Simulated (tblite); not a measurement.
# C2H7B2P (SMILES BPBC=C) at IPEA1-xTB (accuracy 3)

Aim: the vertical singlet–triplet gap of C2H7B2P at IPEA1-xTB (accuracy 3), from 2 runs. 

The calculation is run with tblite 0.8.0.

5 further runs of the same task are left out: 1 that didn't finish, 4 set aside as unsound or not needed.

## 1. The system as given

The species is C2H7B2P (12 atoms), meant as a singlet with charge 0. As SMILES, `BPBC=C`. Geometry: relaxed at GFN2-xTB. This is one conformer, not always the lowest.

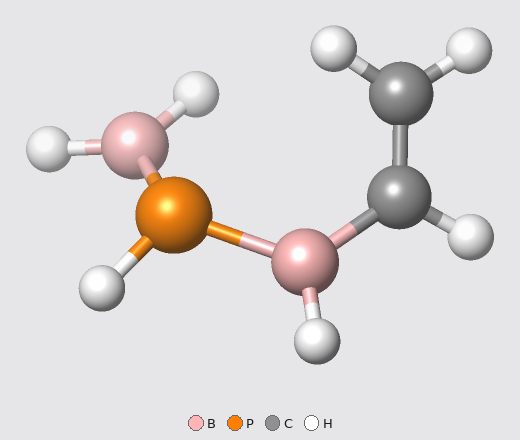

Viewed from a chosen angle; boron pink, phosphorus orange, carbon grey, hydrogen white.

## 2. Energy and forces at IPEA1-xTB (accuracy 3)

Input file job.py:

```python
import json
import numpy as np
from ase.io.zmatrix import parse_zmatrix
from tblite.ase import TBLite
from ase.units import Hartree
from ase.units import Debye

molecule = parse_zmatrix("""
B
P 1 1.801833
B 2 1.822886 1 123.37996
C 3 1.547241 2 120.50916 1 37.95214
C 4 1.332757 3 124.81967 2 29.72229
H 1 1.170441 2 118.80379 3 -30.14161
H 1 1.16882 6 120.81267 2 177.3978
H 2 1.378348 1 112.14224 7 15.45832
H 3 1.17306 4 120.45512 5 -148.08893
H 4 1.086595 5 116.90233 3 -177.37621
H 5 1.079596 4 122.95227 10 0.4924
H 5 1.080252 11 115.86073 4 178.72362
""")
start = molecule.get_positions()

molecule.calc = TBLite(
    method="IPEA1-xTB",
    charge=0,
    accuracy=3,
    max_iterations=80,
    spin_polarization=1.0,
    verbosity=0,
)
print(f"Potential energy: {molecule.get_potential_energy() / Hartree:.6f} Eh")
print(f"Dipole: {np.linalg.norm(molecule.get_dipole_moment()) / Debye:.4f} D")
for a, q in zip(molecule, molecule.get_charges()):
    print(f"{a.symbol}{a.index + 1} {q:+.4f}")
print("Forces (eV/angstrom):")
for a, F in zip(molecule, molecule.get_forces()):
    print(f"{a.symbol:<2} {F[0]:11.6f} {F[1]:11.6f} {F[2]:11.6f}")
json.dump(dict(energy=molecule.get_potential_energy(), forces=molecule.get_forces().tolist(), dipole=molecule.get_dipole_moment().tolist(), charges=molecule.get_charges().tolist(),
               symbols=molecule.get_chemical_symbols(), start=start.tolist(), final=molecule.positions.tolist()), open("results.json", "w"))
```

Started as:

```
$ python job.py
```

What it wrote:

```text
Potential energy: -14.407353 Eh
Dipole: 0.9964 D
B1 -0.0704
P2 -0.0171
B3 -0.0586
C4 -0.0451
C5 -0.0196
H6 -0.0112
H7 -0.0041
H8 +0.0745
H9 -0.0085
H10 +0.0549
H11 +0.0516
H12 +0.0535
Forces (eV/angstrom):
B    -0.485734    0.065272    0.063400
P     0.582672   -1.223066   -0.571468
B     0.439693    0.977938    0.253582
C     0.199502   -0.261667   -0.489071
C    -0.378788   -0.098314    0.296915
H    -0.227454    0.364225    0.234380
H    -0.296200   -0.455897   -0.235074
H    -0.234977    0.296092    0.463934
H     0.389650   -0.006411   -0.335649
H     0.110949    0.255209   -0.012954
H    -0.015145    0.083507    0.128583
H    -0.084168    0.003112    0.203424
```

Run time: 0.75 s. Hardware: 1 thread of Intel Xeon Platinum 8259CL at 2.50GHz (Skylake/Cascade Lake), shared host.

## 3. The triplet

Input file job.py:

```python
# IPEA1-xTB energy and gradient with ASE
import json
import numpy as np
from ase.io.zmatrix import parse_zmatrix
from tblite.ase import TBLite
from ase.units import Hartree
from ase.units import Debye

atoms = parse_zmatrix("""
B
P 1 1.801833
B 2 1.822886 1 123.37996
C 3 1.547241 2 120.50916 1 37.95214
C 4 1.332757 3 124.81967 2 29.72229
H 1 1.170441 2 118.80379 3 -30.14161
H 1 1.16882 6 120.81267 2 177.3978
H 2 1.378348 1 112.14224 7 15.45832
H 3 1.17306 4 120.45512 5 -148.08893
H 4 1.086595 5 116.90233 3 -177.37621
H 5 1.079596 4 122.95227 10 0.4924
H 5 1.080252 11 115.86073 4 178.72362
""")
start = atoms.get_positions()

atoms.calc = TBLite(
    method="IPEA1-xTB",
    charge=0,
    multiplicity=3,
    accuracy=3,
    max_iterations=80,
    spin_polarization=1.0,
    verbosity=0,
)
print(f"Potential energy: {atoms.get_potential_energy() / Hartree:.6f} Eh")
print(f"Dipole: {np.linalg.norm(atoms.get_dipole_moment()) / Debye:.4f} D")
for a, q in zip(atoms, atoms.get_charges()):
    print(f"{a.symbol}{a.index + 1} {q:+.4f}")
print("Forces (eV/angstrom):")
for a, F in zip(atoms, atoms.get_forces()):
    print(f"{a.symbol:<2} {F[0]:11.6f} {F[1]:11.6f} {F[2]:11.6f}")
json.dump(dict(energy=atoms.get_potential_energy(), forces=atoms.get_forces().tolist(), dipole=atoms.get_dipole_moment().tolist(), charges=atoms.get_charges().tolist(),
               symbols=atoms.get_chemical_symbols(), start=start.tolist(), final=atoms.positions.tolist()), open("results.json", "w"))
```

Started as:

```
$ python job.py
```

What it wrote:

```text
Potential energy: -14.289116 Eh
Dipole: 1.0167 D
B1 -0.1233
P2 +0.1065
B3 -0.1520
C4 -0.0231
C5 -0.0195
H6 -0.0156
H7 -0.0110
H8 +0.0819
H9 -0.0083
H10 +0.0577
H11 +0.0519
H12 +0.0549
Forces (eV/angstrom):
B    -1.832172   -0.291624   -0.001702
P     1.272057   -0.866178   -0.861252
B     1.064169    1.737188    0.547716
C     1.578322   -0.945444   -2.303573
C    -1.541643    0.090862    2.051638
H    -0.210232    0.353580    0.287670
H    -0.329878   -0.561660   -0.094675
H    -0.202757    0.246603    0.503764
H     0.364870   -0.067575   -0.380947
H     0.036443    0.230280   -0.037626
H    -0.025433    0.087476    0.155858
H    -0.173748   -0.013509    0.133128
```

Wall time 0.81 s (1 thread of Intel Xeon Platinum 8259CL at 2.50GHz (Skylake/Cascade Lake), shared host).

## 4. Outcome

At IPEA1-xTB (accuracy 3):

```
                                        quantity         value
                           singlet: total energy  -14.40735 Eh
                          singlet: dipole moment        1.00 D
               singlet: largest force on an atom    1.470 eV/Å
                           triplet: total energy  -14.28912 Eh
                          triplet: dipole moment        1.02 D
               triplet: largest force on an atom    2.948 eV/Å
vertical energy of the triplet above the singlet      3.217 eV
```

What this shows: At this shape the triplet lies 3.22 eV (310 kJ/mol) above the singlet. The largest force (singlet) is 1.47 eV/Å: the shape isn't a stationary point for this species at this level. Mulliken charges (singlet) run from -0.07 on B1 to +0.07 on H8. The accuracy setting (singlet) is loose, so the last digits carry no meaning. The accuracy setting (triplet) is loose, so the last digits carry no meaning.
